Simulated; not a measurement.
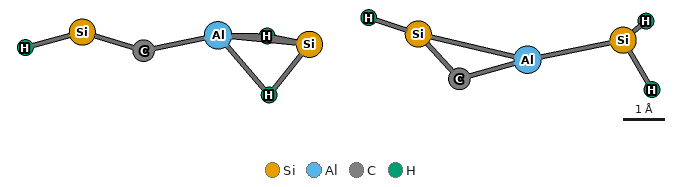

Two geometries of CH3AlSi2, drawn at one scale. One is the start of a relaxation, the other its converged end. The picture is a ball-and-stick view, seen at a tilt.

Level of theory: RKS PBE-D4/def2-SVP. Set-up: force threshold 0.03 eV/Å; at most 250 steps.

Which one is relaxed?

Answer. The left one is the relaxed one. Over 17 geometry steps the energy falls by 97.3 kJ/mol. Largest force component: 2.2 eV/Å at the start, 0.015 eV/Å at the end. The atom that moves furthest after the best rigid fit is an H atom (1.11 Å). By element the largest moves are H 1.11 Å, Al 1.08 Å, C 1.03 Å, Si 0.67 Å. Near-neighbour distances that change, for instance: Al–H 3.263 → 1.954 Å, Al–Si 2.829 → 3.381 Å, H–Si 1.486 → 1.631 Å, Al–Si 2.445 → 2.305 Å. Bond angles that change, for instance: Al–Si–H 109.8° → 56.5°, Al–Si–H 109.6° → 56.6°, Al–C–Si 109.1° → 141.0°. Among other motions, groups turn about C–Si by about 20°. Cost: 28 s on 2 threads of Arm Neoverse V1, on a shared host.
